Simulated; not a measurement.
# CS2 (carbon disulfide): BLYP/cc-pVTZ

Aim: the electronic atomisation energy of CS2 (carbon disulfide) at BLYP/cc-pVTZ, from 3 runs. 

The calculation is run with an electronic-structure code.

33 further runs of the same task are left out: 33 set aside as unsound or not needed.

### 1 Starting point

The species is CS2 (3 atoms), meant as a singlet with charge 0. As SMILES, `S=C=S`. The shape is that of a PBE0-D4/def2-TZVP optimisation.

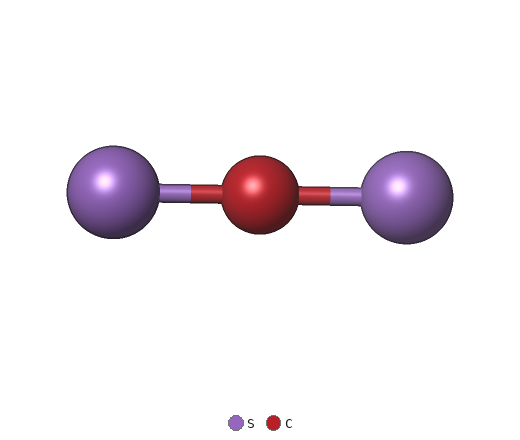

The structure, seen from a chosen angle (sulfur purple, carbon red).

### 2 A single-point energy at BLYP/cc-pVTZ

The input, in.yaml:

```yaml
crystal:
  periodic: [false, false, false]
  atoms:
    - symbol: S
      position_ang: [1.357000, -0.156000, 0.729100]
    - symbol: C
      position_ang: [-0.000000, -0.000000, -0.000000]
    - symbol: S
      position_ang: [-1.357000, 0.156000, -0.729100]
basis:
  gaussian: {orbitals: cc-pVTZ}
hamiltonian: {xc: {name: BLYP}}
accuracy: high
output: {orbitals: {seedname: orbitals}}
```

On the command line:

```bash
$ dft run in.yaml --threads 1 --pin off --max-ram 3480MiB --events-out events.jsonl --progress --plain --runs-dir runs
```

What it wrote:

```text
Warning: RAYON_NUM_THREADS=1 ignored (pool sized by the plan → 1); use --threads N
Functional definition: BLYP
  name "BLYP"
  parameter beta = 0.0042
  parameter a = 0.04918
  parameter b = 0.132
  parameter c = 0.2533
  parameter d = 0.349
  exchange = b88_x(beta = beta)
  correlation = lyp_c(a = a, b = b, c = c, d = d)
1406 factors; integrals over basis functions are off by at most 3.7e-9 eV
mean field evaluation 1: about -22702.7909 eV, gradient 5.2e1 eV
mean field evaluation 2: about -22672.2945 eV, gradient 1.1e2 eV
mean field evaluation 4: about -22708.8832 eV, gradient 4.6e0 eV
mean field evaluation 8: about -22708.9306 eV, gradient 6.9e-2 eV
mean field evaluation 16: about -22708.9306 eV, gradient 6.7e-7 eV
mean field -22708.93057780 eV, -834.5378060682 hartree, gradient 2.4e-8 eV, S^2 0.000000; 0 other end points of the search recorded, 0 dependent functions left out
reference -22708.93061627 eV, -834.5378074818 hartree; 19, 19 occupied and 79, 79 virtual orbitals, 1406 factors
Total energy: -22708.93061627 eV, -834.5378074818 hartree
```

Run time: 3.9 s. Hardware: 1 thread of Arm Neoverse V1, shared host; peak memory 0.18 GiB.

### 3 The C atom, same level

The input, run.yaml:

```yaml
crystal:
  periodic: [false, false, false]
  atoms:
    - {symbol: C, position_ang: [0.000000, 0.000000, 0.000000]}
basis:
  gaussian: {orbitals: cc-pVTZ}
hamiltonian: {xc: {name: BLYP}}
accuracy: high
magnetization: {spin_polarized: true, initial_magnetization: 2}
total_charge: 0
```

Run the same way, it converges to -37.84550 Eh (log not shown).

### 4 The S atom at the same level

The input, job.yaml:

```yaml
crystal:
  periodic: [false, false, false]
  atoms:
    - {symbol: S, position_ang: [0.000000, 0.000000, 0.000000]}
basis:
  gaussian: {orbitals: cc-pVTZ}
hamiltonian: {xc: {name: BLYP}}
total_charge: 0
accuracy: high
magnetization: {spin_polarized: true, initial_magnetization: 2}
```

On the command line:

```bash
$ dft run job.yaml --threads 1 --pin off --max-ram 3480MiB --events-out events.jsonl --progress --plain --runs-dir runs
```

What it wrote:

```text
Warning: RAYON_NUM_THREADS=1 ignored (pool sized by the plan → 1); use --threads N
[... 9 set-up lines as earlier in the session ...]
334 factors; integrals over basis functions are off by at most 2.5e-9 eV
mean field evaluation 1: about -10833.2794 eV, gradient 5.1e0 eV
mean field evaluation 2: about -10833.3806 eV, gradient 3.6e0 eV
mean field evaluation 4: about -10833.4465 eV, gradient 6.3e-2 eV
mean field evaluation 8: about -10833.4459 eV, gradient 1.1e-3 eV
mean field evaluation 16: about -10833.2227 eV, gradient 5.8e0 eV
mean field evaluation 32: about -10833.4459 eV, gradient 8.9e-9 eV
mean field -10833.44594153 eV, -398.1217951778 hartree, gradient 9.1e-9 eV, S^2 2.003001; 2 other end points of the search recorded, 0 dependent functions left out
reference -10833.44597083 eV, -398.1217962544 hartree; 9, 7 occupied and 25, 27 virtual orbitals, 334 factors
Total energy: -10833.44597083 eV, -398.1217962544 hartree
```

It took 1.6 s on 1 thread of Arm Neoverse V1, shared host.

### 5 Outcome

At BLYP/cc-pVTZ:

| quantity | value |
| --- | --- |
| molecule: total energy | -834.53781 Eh |
| molecule: HOMO energy | -6.57 eV |
| molecule: LUMO energy | -2.55 eV |
| molecule: HOMO–LUMO gap | 4.02 eV |
| C atom: total energy | -37.84550 Eh |
| C atom: ⟨S²⟩ | 2.003 |
| S atom: total energy | -398.12180 Eh |
| S atom: ⟨S²⟩ | 2.003 |
| electronic atomisation energy | 12.210 eV |

What this shows: Taking the molecule apart into free atoms costs 12.21 eV (1178 kJ/mol), before zero-point energy and without spin-orbit coupling.
